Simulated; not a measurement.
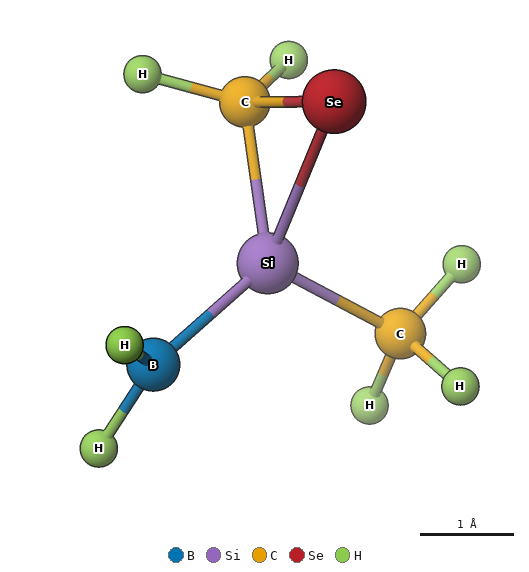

This is the input geometry for a relaxation of C₂H₇BSeSi (coarse preliminary run). Style: ball-and-stick. Shown at a tilt.

The start comes from a force field.

The calculation used RKS PBE-D4/def2-SVP.

The input:
```yaml
crystal:
  periodic: [false, false, false]
  atoms:
    - {symbol: B, position_ang: [-0.614200, 1.885000, 0.180900]}
    - {symbol: Si, position_ang: [-0.086400, 0.086800, -0.022000]}
    - {symbol: C, position_ang: [1.238200, -0.596800, 1.049700]}
    - {symbol: C, position_ang: [-0.937400, -1.047000, -1.097400]}
    - {symbol: Se, position_ang: [0.371100, -0.391600, -2.280700]}
    - {symbol: H, position_ang: [-0.996400, 2.352400, 1.225000]}
    - {symbol: H, position_ang: [-0.655600, 2.644500, -0.768700]}
    - {symbol: H, position_ang: [1.473300, -1.650900, 0.812500]}
    - {symbol: H, position_ang: [0.978300, -0.486100, 2.170300]}
    - {symbol: H, position_ang: [2.210100, -0.029700, 0.911300]}
    - {symbol: H, position_ang: [-0.894300, -2.126400, -0.805400]}
    - {symbol: H, position_ang: [-2.009600, -0.695300, -1.341500]}
basis:
  gaussian: {orbitals: def2-SVP}
hamiltonian: {xc: pbe, dispersion: d4}
relax: {f_tol: 0.03, max_steps: 200}
```

Question: Predict the outcome.

Answer: H6 moves most after the best rigid fit: 1.87 Å. By element the largest moves are H 1.87 Å, Se 1.00 Å, B 0.50 Å, Si 0.46 Å, C 0.31 Å. Near-neighbour distances that change, for instance: B1–Se5 3.495 → 2.190 Å, C4–Se5 1.882 → 2.024 Å, Si2–C4 1.779 → 1.890 Å, B1–Si2 1.885 → 1.993 Å. Among the angles between lasting bonds that change: B1–Si2–Se5 110.6° → 59.6°, B1–Si2–C4 122.6° → 96.2°, B1–Si2–C3 119.6° → 136.8°. The energy falls by 1.371 eV in 20 accepted moves (22 points after the start). Largest force component: 3.9 eV/Å at the start, 0.0099 eV/Å at the end. The line search rejected the trial steps at points 14, 16 of the run, counted from 0. The run took about 70 core-seconds on a shared host.

The structure at the end:

```xyz
12

B    -0.5870    1.8502   -0.3144
Si   -0.1751    0.0459    0.4264
C     1.2775   -0.7818    1.3008
C    -0.9962   -0.9376   -0.9627
Se    0.1091    0.4879   -1.8812
H     0.2236    2.7435   -0.1420
H    -1.7673    2.1056   -0.4754
H     1.6691   -1.6350    0.7124
H     0.9594   -1.1571    2.2959
H     2.0892   -0.0442    1.4597
H    -0.6521   -1.9528   -1.2338
H    -2.0731   -0.7797   -1.1517
```

The end point in the same view:

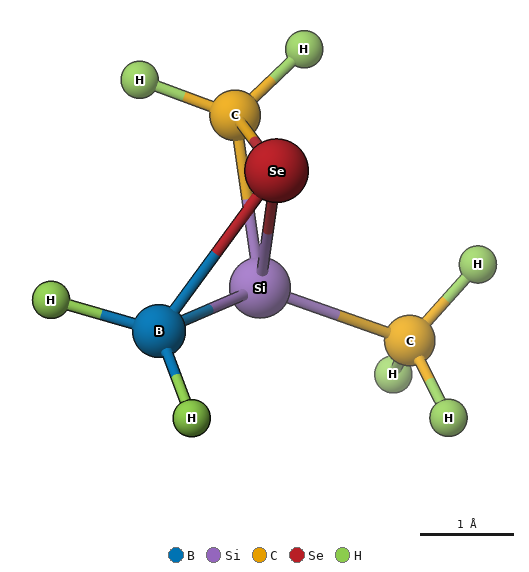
